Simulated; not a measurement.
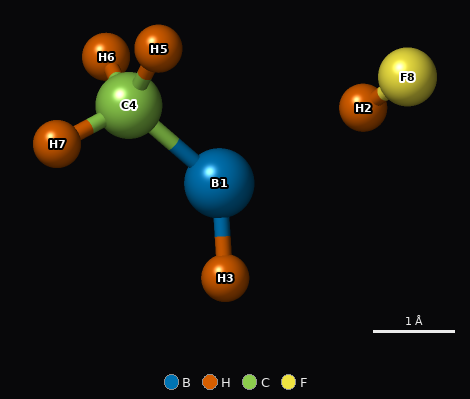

**Figure 1.** The starting structure (ball-and-stick view, seen at a tilt; atoms are numbered from 1 in the order of the input). Bond lengths as drawn: B–C 1.54 Å, B–H 1.18 Å, C–H 1.09 Å and F–H 0.94 Å.

**CH₅BF: molecular dynamics (part 1 of 3)**

CH₅BF, multiplicity 2, computed with UKS BHLYP/6-31G*.

It belongs to a series of runs on one base structure; here: dynamics from the highest image of the converged band. Figures and captions count atoms from 1; the log counts them from 0 in places.

The input
```yaml
crystal:
  periodic: [false, false, false]
  atoms:
    - { symbol: B, position_ang: [0.057666, 0.271949, -0.21554] }
    - { symbol: H, position_ang: [-0.018027, 0.120389, 1.806557] }
    - { symbol: H, position_ang: [1.152001, 0.224187, -0.665009] }
    - { symbol: C, position_ang: [-1.339247, 0.019584, -0.814477] }
    - { symbol: H, position_ang: [-1.884813, -0.691805, -0.194121] }
    - { symbol: H, position_ang: [-1.923659, 0.940795, -0.780392] }
    - { symbol: H, position_ang: [-1.334031, -0.34356, -1.841293] }
    - { symbol: F, position_ang: [-0.184491, -0.541539, 2.453577] }
magnetization:
  spin_polarized: true
  initial_magnetization: 1
basis:
  gaussian: { orbitals: "6-31G*" }
hamiltonian:
  xc: { name: BHLYP }
md:
  timestep: 0.5
  n_steps: 200
  ensemble: nve
  temperature: 100.0
  initial_velocities: maxwell_boltzmann
  seed: 11699
```

Command:
```bash
dft run input.yaml --threads 1 --pin off --max-ram 2048MiB --backend cpu --events-out ev --progress --plain --runs-dir out
```

The program's output
```
Engine: dft, aarch64-unknown-linux-gnu
Functional definition: BHLYP
  parameter a = 0.5
  exchange = (1 - a)*b88_x + a*exact_x
  correlation = lyp_c
630 factors; integrals over basis functions are off by at most 3.9e-4 eV
mean field evaluation 1: about -4503.5968 eV, gradient 2.8e1 eV
mean field evaluation 2: about -4504.5408 eV, gradient 2.5e1 eV
mean field evaluation 4: about -4506.6911 eV, gradient 1.0e0 eV
mean field evaluation 8: about -4506.7173 eV, gradient 4.8e-2 eV
mean field evaluation 16: about -4506.7175 eV, gradient 1.3e-4 eV
mean field -4506.71749380 eV, -165.6188131341 hartree, gradient 3.5e-5 eV, S^2 0.751861; 0 other end points of the search recorded, 0 dependent functions left out
the calculation of the forces begins
reference -4506.71760768 eV, -165.6188173193 hartree; 13, 12 occupied and 42, 43 virtual orbitals, 630 factors
md step     0: t =     0.00 fs  T =   100.0 K  F+E_penalty+E_count = -4506.71749380 eV  E_kin = 0.077556 eV  conserved = -4506.63993780 eV  (30 SCF iters)
these checks for a lower state are left out or cut short: starts, cluster_reference, orbital_swaps, neighbouring_geometries, increment
630 factors; integrals over basis functions are off by at most 3.9e-4 eV
mean field -4506.71569985 eV, -165.6187472080 hartree, gradient 2.4e-5 eV, S^2 0.751852; 0 other end points of the search recorded, 0 dependent functions left out
the calculation of the forces begins
reference -4506.71581380 eV, -165.6187513955 hartree; 13, 12 occupied and 42, 43 virtual orbitals, 630 factors
md step     1: t =     0.50 fs  T =    97.7 K  F+E_penalty+E_count = -4506.71569985 eV  E_kin = 0.075798 eV  conserved = -4506.63990171 eV  (29 SCF iters)
[... from here on the SCF iterations and repeated set-up lines of each step are left out, up to the last step ...]
md step     2: t =     1.00 fs  T =    91.5 K  F+E_penalty+E_count = -4506.71076012 eV  E_kin = 0.070952 eV  conserved = -4506.63980787 eV  (29 SCF iters)
md step     3: t =     1.50 fs  T =    83.1 K  F+E_penalty+E_count = -4506.70413119 eV  E_kin = 0.064440 eV  conserved = -4506.63969139 eV  (30 SCF iters)
md step     4: t =     2.00 fs  T =    74.8 K  F+E_penalty+E_count = -4506.69762976 eV  E_kin = 0.058036 eV  conserved = -4506.63959351 eV  (30 SCF iters)
md step     5: t =     2.50 fs  T =    68.6 K  F+E_penalty+E_count = -4506.69278790 eV  E_kin = 0.053242 eV  conserved = -4506.63954580 eV  (29 SCF iters)
md step     6: t =     3.00 fs  T =    65.5 K  F+E_penalty+E_count = -4506.69036046 eV  E_kin = 0.050802 eV  conserved = -4506.63955822 eV  (29 SCF iters)
md step     7: t =     3.50 fs  T =    65.2 K  F+E_penalty+E_count = -4506.69016270 eV  E_kin = 0.050544 eV  conserved = -4506.63961839 eV  (30 SCF iters)
md step     8: t =     4.00 fs  T =    66.5 K  F+E_penalty+E_count = -4506.69125766 eV  E_kin = 0.051558 eV  conserved = -4506.63969976 eV  (31 SCF iters)
md step     9: t =     4.50 fs  T =    67.8 K  F+E_penalty+E_count = -4506.69237160 eV  E_kin = 0.052599 eV  conserved = -4506.63977260 eV  (31 SCF iters)
md step    10: t =     5.00 fs  T =    67.8 K  F+E_penalty+E_count = -4506.69236322 eV  E_kin = 0.052550 eV  conserved = -4506.63981329 eV  (30 SCF iters)
md step    11: t =     5.50 fs  T =    65.5 K  F+E_penalty+E_count = -4506.69060192 eV  E_kin = 0.050793 eV  conserved = -4506.63980893 eV  (30 SCF iters)
md step    12: t =     6.00 fs  T =    61.1 K  F+E_penalty+E_count = -4506.68717227 eV  E_kin = 0.047412 eV  conserved = -4506.63975991 eV  (30 SCF iters)
md step    13: t =     6.50 fs  T =    55.7 K  F+E_penalty+E_count = -4506.68286137 eV  E_kin = 0.043180 eV  conserved = -4506.63968096 eV  (29 SCF iters)
md step    14: t =     7.00 fs  T =    50.7 K  F+E_penalty+E_count = -4506.67891830 eV  E_kin = 0.039319 eV  conserved = -4506.63959887 eV  (30 SCF iters)
md step    15: t =     7.50 fs  T =    47.8 K  F+E_penalty+E_count = -4506.67662962 eV  E_kin = 0.037085 eV  conserved = -4506.63954469 eV  (30 SCF iters)
md step    16: t =     8.00 fs  T =    48.1 K  F+E_penalty+E_count = -4506.67683788 eV  E_kin = 0.037297 eV  conserved = -4506.63954112 eV  (29 SCF iters)
md step    17: t =     8.50 fs  T =    51.6 K  F+E_penalty+E_count = -4506.67959677 eV  E_kin = 0.040006 eV  conserved = -4506.63959089 eV  (29 SCF iters)
md step    18: t =     9.00 fs  T =    57.3 K  F+E_penalty+E_count = -4506.68413474 eV  E_kin = 0.044461 eV  conserved = -4506.63967402 eV  (31 SCF iters)
md step    19: t =     9.50 fs  T =    63.7 K  F+E_penalty+E_count = -4506.68916327 eV  E_kin = 0.049406 eV  conserved = -4506.63975726 eV  (30 SCF iters)
md step    20: t =    10.00 fs  T =    69.1 K  F+E_penalty+E_count = -4506.69338523 eV  E_kin = 0.053574 eV  conserved = -4506.63981093 eV  (31 SCF iters)
md step    21: t =    10.50 fs  T =    72.4 K  F+E_penalty+E_count = -4506.69595006 eV  E_kin = 0.056128 eV  conserved = -4506.63982248 eV  (29 SCF iters)
md step    22: t =    11.00 fs  T =    73.3 K  F+E_penalty+E_count = -4506.69665302 eV  E_kin = 0.056855 eV  conserved = -4506.63979850 eV  (29 SCF iters)
md step    23: t =    11.50 fs  T =    72.3 K  F+E_penalty+E_count = -4506.69584529 eV  E_kin = 0.056089 eV  conserved = -4506.63975580 eV  (29 SCF iters)
md step    24: t =    12.00 fs  T =    70.2 K  F+E_penalty+E_count = -4506.69418302 eV  E_kin = 0.054473 eV  conserved = -4506.63971018 eV  (29 SCF iters)
md step    25: t =    12.50 fs  T =    68.0 K  F+E_penalty+E_count = -4506.69238253 eV  E_kin = 0.052712 eV  conserved = -4506.63967079 eV  (30 SCF iters)
md step    26: t =    13.00 fs  T =    66.3 K  F+E_penalty+E_count = -4506.69106818 eV  E_kin = 0.051426 eV  conserved = -4506.63964210 eV  (30 SCF iters)
md step    27: t =    13.50 fs  T =    65.8 K  F+E_penalty+E_count = -4506.69069304 eV  E_kin = 0.051065 eV  conserved = -4506.63962790 eV  (30 SCF iters)
md step    28: t =    14.00 fs  T =    66.8 K  F+E_penalty+E_count = -4506.69147619 eV  E_kin = 0.051844 eV  conserved = -4506.63963248 eV  (31 SCF iters)
md step    29: t =    14.50 fs  T =    69.2 K  F+E_penalty+E_count = -4506.69333771 eV  E_kin = 0.053680 eV  conserved = -4506.63965819 eV  (30 SCF iters)
md step    30: t =    15.00 fs  T =    72.4 K  F+E_penalty+E_count = -4506.69586768 eV  E_kin = 0.056166 eV  conserved = -4506.63970173 eV  (30 SCF iters)
md step    31: t =    15.50 fs  T =    75.6 K  F+E_penalty+E_count = -4506.69838508 eV  E_kin = 0.058633 eV  conserved = -4506.63975190 eV  (29 SCF iters)
md step    32: t =    16.00 fs  T =    77.8 K  F+E_penalty+E_count = -4506.70011531 eV  E_kin = 0.060324 eV  conserved = -4506.63979179 eV  (30 SCF iters)
md step    33: t =    16.50 fs  T =    78.2 K  F+E_penalty+E_count = -4506.70045322 eV  E_kin = 0.060649 eV  conserved = -4506.63980449 eV  (29 SCF iters)
md step    34: t =    17.00 fs  T =    76.6 K  F+E_penalty+E_count = -4506.69922208 eV  E_kin = 0.059441 eV  conserved = -4506.63978070 eV  (29 SCF iters)
md step    35: t =    17.50 fs  T =    73.6 K  F+E_penalty+E_count = -4506.69681174 eV  E_kin = 0.057087 eV  conserved = -4506.63972476 eV  (29 SCF iters)
md step    36: t =    18.00 fs  T =    70.2 K  F+E_penalty+E_count = -4506.69410604 eV  E_kin = 0.054451 eV  conserved = -4506.63965536 eV  (30 SCF iters)
md step    37: t =    18.50 fs  T =    67.8 K  F+E_penalty+E_count = -4506.69219000 eV  E_kin = 0.052590 eV  conserved = -4506.63959959 eV  (29 SCF iters)
md step    38: t =    19.00 fs  T =    67.5 K  F+E_penalty+E_count = -4506.69193010 eV  E_kin = 0.052348 eV  conserved = -4506.63958204 eV  (30 SCF iters)
md step    39: t =    19.50 fs  T =    69.6 K  F+E_penalty+E_count = -4506.69359468 eV  E_kin = 0.053981 eV  conserved = -4506.63961374 eV  (29 SCF iters)
md step    40: t =    20.00 fs  T =    73.5 K  F+E_penalty+E_count = -4506.69668435 eV  E_kin = 0.056998 eV  conserved = -4506.63968607 eV  (30 SCF iters)
md step    41: t =    20.50 fs  T =    77.7 K  F+E_penalty+E_count = -4506.70006574 eV  E_kin = 0.060293 eV  conserved = -4506.63977301 eV  (30 SCF iters)
md step    42: t =    21.00 fs  T =    80.6 K  F+E_penalty+E_count = -4506.70237489 eV  E_kin = 0.062534 eV  conserved = -4506.63984131 eV  (29 SCF iters)
md step    43: t =    21.50 fs  T =    80.8 K  F+E_penalty+E_count = -4506.70253389 eV  E_kin = 0.062669 eV  conserved = -4506.63986442 eV  (29 SCF iters)
md step    44: t =    22.00 fs  T =    77.8 K  F+E_penalty+E_count = -4506.70016683 eV  E_kin = 0.060333 eV  conserved = -4506.63983336 eV  (29 SCF iters)
md step    45: t =    22.50 fs  T =    72.2 K  F+E_penalty+E_count = -4506.69574540 eV  E_kin = 0.055986 eV  conserved = -4506.63975949 eV  (30 SCF iters)
md step    46: t =    23.00 fs  T =    65.4 K  F+E_penalty+E_count = -4506.69041753 eV  E_kin = 0.050749 eV  conserved = -4506.63966878 eV  (30 SCF iters)
md step    47: t =    23.50 fs  T =    59.3 K  F+E_penalty+E_count = -4506.68560322 eV  E_kin = 0.046012 eV  conserved = -4506.63959162 eV  (31 SCF iters)
md step    48: t =    24.00 fs  T =    55.4 K  F+E_penalty+E_count = -4506.68251588 eV  E_kin = 0.042963 eV  conserved = -4506.63955278 eV  (30 SCF iters)
md step    49: t =    24.50 fs  T =    54.4 K  F+E_penalty+E_count = -4506.68176866 eV  E_kin = 0.042204 eV  conserved = -4506.63956441 eV  (31 SCF iters)
md step    50: t =    25.00 fs  T =    56.2 K  F+E_penalty+E_count = -4506.68317993 eV  E_kin = 0.043557 eV  conserved = -4506.63962296 eV  (31 SCF iters)
md step    51: t =    25.50 fs  T =    59.5 K  F+E_penalty+E_count = -4506.68583120 eV  E_kin = 0.046122 eV  conserved = -4506.63970959 eV  (30 SCF iters)
md step    52: t =    26.00 fs  T =    62.6 K  F+E_penalty+E_count = -4506.68837088 eV  E_kin = 0.048577 eV  conserved = -4506.63979388 eV  (30 SCF iters)
md step    53: t =    26.50 fs  T =    64.0 K  F+E_penalty+E_count = -4506.68949518 eV  E_kin = 0.049652 eV  conserved = -4506.63984282 eV  (30 SCF iters)
md step    54: t =    27.00 fs  T =    62.7 K  F+E_penalty+E_count = -4506.68846580 eV  E_kin = 0.048633 eV  conserved = -4506.63983266 eV  (30 SCF iters)
md step    55: t =    27.50 fs  T =    58.9 K  F+E_penalty+E_count = -4506.68547185 eV  E_kin = 0.045710 eV  conserved = -4506.63976136 eV  (30 SCF iters)
md step    56: t =    28.00 fs  T =    54.1 K  F+E_penalty+E_count = -4506.68164790 eV  E_kin = 0.041994 eV  conserved = -4506.63965423 eV  (30 SCF iters)
md step    57: t =    28.50 fs  T =    50.4 K  F+E_penalty+E_count = -4506.67867174 eV  E_kin = 0.039115 eV  conserved = -4506.63955624 eV  (30 SCF iters)
md step    58: t =    29.00 fs  T =    49.7 K  F+E_penalty+E_count = -4506.67806713 eV  E_kin = 0.038555 eV  conserved = -4506.63951175 eV  (31 SCF iters)
md step    59: t =    29.50 fs  T =    52.8 K  F+E_penalty+E_count = -4506.68052383 eV  E_kin = 0.040982 eV  conserved = -4506.63954177 eV  (29 SCF iters)
md step    60: t =    30.00 fs  T =    59.2 K  F+E_penalty+E_count = -4506.68557740 eV  E_kin = 0.045944 eV  conserved = -4506.63963302 eV  (30 SCF iters)
md step    61: t =    30.50 fs  T =    67.1 K  F+E_penalty+E_count = -4506.69181220 eV  E_kin = 0.052066 eV  conserved = -4506.63974577 eV  (30 SCF iters)
md step    62: t =    31.00 fs  T =    74.3 K  F+E_penalty+E_count = -4506.69747024 eV  E_kin = 0.057636 eV  conserved = -4506.63983464 eV  (30 SCF iters)
md step    63: t =    31.50 fs  T =    79.0 K  F+E_penalty+E_count = -4506.70115155 eV  E_kin = 0.061282 eV  conserved = -4506.63986938 eV  (30 SCF iters)
md step    64: t =    32.00 fs  T =    80.5 K  F+E_penalty+E_count = -4506.70228853 eV  E_kin = 0.062444 eV  conserved = -4506.63984503 eV  (27 SCF iters)
md step    65: t =    32.50 fs  T =    79.2 K  F+E_penalty+E_count = -4506.70123294 eV  E_kin = 0.061454 eV  conserved = -4506.63977937 eV  (29 SCF iters)
md step    66: t =    33.00 fs  T =    76.4 K  F+E_penalty+E_count = -4506.69898832 eV  E_kin = 0.059286 eV  conserved = -4506.63970193 eV  (27 SCF iters)
md step    67: t =    33.50 fs  T =    73.6 K  F+E_penalty+E_count = -4506.69675311 eV  E_kin = 0.057112 eV  conserved = -4506.63964134 eV  (28 SCF iters)
md step    68: t =    34.00 fs  T =    72.0 K  F+E_penalty+E_count = -4506.69547236 eV  E_kin = 0.055857 eV  conserved = -4506.63961555 eV  (29 SCF iters)
md step    69: t =    34.50 fs  T =    72.1 K  F+E_penalty+E_count = -4506.69555236 eV  E_kin = 0.055925 eV  conserved = -4506.63962785 eV  (29 SCF iters)
md step    70: t =    35.00 fs  T =    73.7 K  F+E_penalty+E_count = -4506.69680658 eV  E_kin = 0.057139 eV  conserved = -4506.63966784 eV  (30 SCF iters)
md step    71: t =    35.50 fs  T =    75.9 K  F+E_penalty+E_count = -4506.69861395 eV  E_kin = 0.058896 eV  conserved = -4506.63971789 eV  (31 SCF iters)
md step    72: t =    36.00 fs  T =    77.9 K  F+E_penalty+E_count = -4506.70019326 eV  E_kin = 0.060432 eV  conserved = -4506.63976093 eV  (30 SCF iters)
md step    73: t =    36.50 fs  T =    78.8 K  F+E_penalty+E_count = -4506.70086990 eV  E_kin = 0.061083 eV  conserved = -4506.63978690 eV  (30 SCF iters)
md step    74: t =    37.00 fs  T =    77.9 K  F+E_penalty+E_count = -4506.70023684 eV  E_kin = 0.060443 eV  conserved = -4506.63979388 eV  (31 SCF iters)
md step    75: t =    37.50 fs  T =    75.3 K  F+E_penalty+E_count = -4506.69819276 eV  E_kin = 0.058409 eV  conserved = -4506.63978362 eV  (30 SCF iters)
md step    76: t =    38.00 fs  T =    71.1 K  F+E_penalty+E_count = -4506.69491837 eV  E_kin = 0.055161 eV  conserved = -4506.63975703 eV  (30 SCF iters)
md step    77: t =    38.50 fs  T =    65.9 K  F+E_penalty+E_count = -4506.69085701 eV  E_kin = 0.051142 eV  conserved = -4506.63971469 eV  (30 SCF iters)
md step    78: t =    39.00 fs  T =    60.6 K  F+E_penalty+E_count = -4506.68669278 eV  E_kin = 0.047030 eV  conserved = -4506.63966239 eV  (30 SCF iters)
md step    79: t =    39.50 fs  T =    56.3 K  F+E_penalty+E_count = -4506.68325068 eV  E_kin = 0.043636 eV  conserved = -4506.63961455 eV  (31 SCF iters)
md step    80: t =    40.00 fs  T =    53.7 K  F+E_penalty+E_count = -4506.68127324 eV  E_kin = 0.041684 eV  conserved = -4506.63958965 eV  (29 SCF iters)
md step    81: t =    40.50 fs  T =    53.6 K  F+E_penalty+E_count = -4506.68114204 eV  E_kin = 0.041542 eV  conserved = -4506.63959977 eV  (30 SCF iters)
md step    82: t =    41.00 fs  T =    55.5 K  F+E_penalty+E_count = -4506.68269615 eV  E_kin = 0.043053 eV  conserved = -4506.63964268 eV  (30 SCF iters)
md step    83: t =    41.50 fs  T =    58.7 K  F+E_penalty+E_count = -4506.68526394 eV  E_kin = 0.045561 eV  conserved = -4506.63970278 eV  (29 SCF iters)
md step    84: t =    42.00 fs  T =    62.1 K  F+E_penalty+E_count = -4506.68789863 eV  E_kin = 0.048139 eV  conserved = -4506.63975916 eV  (28 SCF iters)
md step    85: t =    42.50 fs  T =    64.3 K  F+E_penalty+E_count = -4506.68970004 eV  E_kin = 0.049905 eV  conserved = -4506.63979464 eV  (29 SCF iters)
md step    86: t =    43.00 fs  T =    64.8 K  F+E_penalty+E_count = -4506.69008817 eV  E_kin = 0.050288 eV  conserved = -4506.63980023 eV  (29 SCF iters)
md step    87: t =    43.50 fs  T =    63.4 K  F+E_penalty+E_count = -4506.68895522 eV  E_kin = 0.049180 eV  conserved = -4506.63977492 eV  (29 SCF iters)
md step    88: t =    44.00 fs  T =    60.6 K  F+E_penalty+E_count = -4506.68668991 eV  E_kin = 0.046966 eV  conserved = -4506.63972427 eV  (28 SCF iters)
md step    89: t =    44.50 fs  T =    57.3 K  F+E_penalty+E_count = -4506.68408951 eV  E_kin = 0.044429 eV  conserved = -4506.63966055 eV  (27 SCF iters)
md step    90: t =    45.00 fs  T =    54.9 K  F+E_penalty+E_count = -4506.68215938 eV  E_kin = 0.042557 eV  conserved = -4506.63960285 eV  (28 SCF iters)
md step    91: t =    45.50 fs  T =    54.4 K  F+E_penalty+E_count = -4506.68180338 eV  E_kin = 0.042229 eV  conserved = -4506.63957419 eV  (29 SCF iters)
md step    92: t =    46.00 fs  T =    56.6 K  F+E_penalty+E_count = -4506.68346354 eV  E_kin = 0.043872 eV  conserved = -4506.63959196 eV  (28 SCF iters)
md step    93: t =    46.50 fs  T =    60.9 K  F+E_penalty+E_count = -4506.68685520 eV  E_kin = 0.047198 eV  conserved = -4506.63965674 eV  (28 SCF iters)
md step    94: t =    47.00 fs  T =    66.0 K  F+E_penalty+E_count = -4506.69096555 eV  E_kin = 0.051218 eV  conserved = -4506.63974762 eV  (28 SCF iters)
md step    95: t =    47.50 fs  T =    70.3 K  F+E_penalty+E_count = -4506.69438314 eV  E_kin = 0.054554 eV  conserved = -4506.63982907 eV  (29 SCF iters)
md step    96: t =    48.00 fs  T =    72.2 K  F+E_penalty+E_count = -4506.69584844 eV  E_kin = 0.055981 eV  conserved = -4506.63986699 eV  (29 SCF iters)
md step    97: t =    48.50 fs  T =    70.8 K  F+E_penalty+E_count = -4506.69478195 eV  E_kin = 0.054938 eV  conserved = -4506.63984421 eV  (30 SCF iters)
md step    98: t =    49.00 fs  T =    66.8 K  F+E_penalty+E_count = -4506.69154840 eV  E_kin = 0.051780 eV  conserved = -4506.63976837 eV  (30 SCF iters)
md step    99: t =    49.50 fs  T =    61.5 K  F+E_penalty+E_count = -4506.68733639 eV  E_kin = 0.047667 eV  conserved = -4506.63966891 eV  (29 SCF iters)
md step   100: t =    50.00 fs  T =    56.9 K  F+E_penalty+E_count = -4506.68369930 eV  E_kin = 0.044114 eV  conserved = -4506.63958520 eV  (29 SCF iters)
md step   101: t =    50.50 fs  T =    54.7 K  F+E_penalty+E_count = -4506.68194317 eV  E_kin = 0.042393 eV  conserved = -4506.63955037 eV  (30 SCF iters)
md step   102: t =    51.00 fs  T =    55.5 K  F+E_penalty+E_count = -4506.68261327 eV  E_kin = 0.043036 eV  conserved = -4506.63957723 eV  (29 SCF iters)
md step   103: t =    51.50 fs  T =    58.9 K  F+E_penalty+E_count = -4506.68529645 eV  E_kin = 0.045644 eV  conserved = -4506.63965272 eV  (30 SCF iters)
md step   104: t =    52.00 fs  T =    63.3 K  F+E_penalty+E_count = -4506.68882345 eV  E_kin = 0.049080 eV  conserved = -4506.63974384 eV  (30 SCF iters)
md step   105: t =    52.50 fs  T =    67.0 K  F+E_penalty+E_count = -4506.69177865 eV  E_kin = 0.051966 eV  conserved = -4506.63981259 eV  (30 SCF iters)
md step   106: t =    53.00 fs  T =    68.7 K  F+E_penalty+E_count = -4506.69308768 eV  E_kin = 0.053255 eV  conserved = -4506.63983284 eV  (30 SCF iters)
md step   107: t =    53.50 fs  T =    67.9 K  F+E_penalty+E_count = -4506.69242351 eV  E_kin = 0.052622 eV  conserved = -4506.63980116 eV  (30 SCF iters)
md step   108: t =    54.00 fs  T =    65.1 K  F+E_penalty+E_count = -4506.69026335 eV  E_kin = 0.050527 eV  conserved = -4506.63973667 eV  (30 SCF iters)
```

Time and hardware: the BHLYP/6-31G* dynamics run behind this (8 atoms in its input) took 5.8 min of wall time on one thread of Arm Neoverse V2, with a peak memory of 0.12 GiB. The host was shared, and the program was a development build.
